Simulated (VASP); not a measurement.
# MoS₂ and WS₂: how the bands change down the column

MoS₂ and WS₂ in single layers of one structure, both computed with PBE and spin–orbit coupling in VASP. They differ in one element alone, Mo and W, which stand in one column of the periodic table. Each panel has its zero at its own valence-band top.

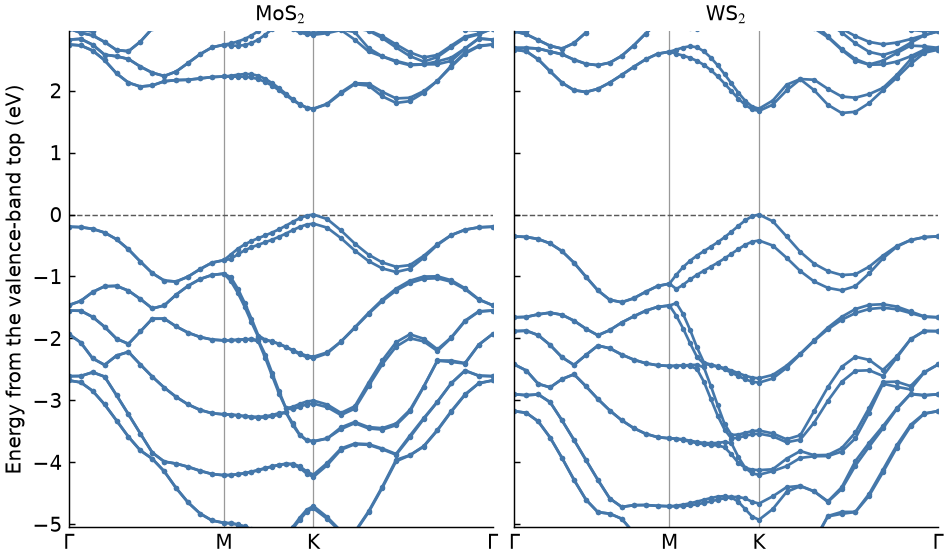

| compound | a (Å) | gap on the path (eV) | kind | valence top | conduction bottom |
| --- | --- | --- | --- | --- | --- |
| MoS₂ | 3.15 | 1.71 | direct | K | K |
| WS₂ | 3.15 | 1.64 | indirect | K | between K and Γ (about 46 % of the way from K) |

From MoS₂ to WS₂ the gap falls, from 1.71 to 1.64 eV. MoS₂ is direct and WS₂ is indirect. Spin–orbit coupling is included.

Measured cost of the runs behind these results (VASP, SCF and bands, PBE+D3(BJ), spin-orbit, 3 atoms, k-mesh 12×12×1, cutoff 350 eV), all on 4 MPI ranks of Intel Xeon 6975P-C (Granite Rapids), shared host:

| formula | wall time |
| --- | --- |
| MoS2 | 48 s |
| WS2 | 54 s |
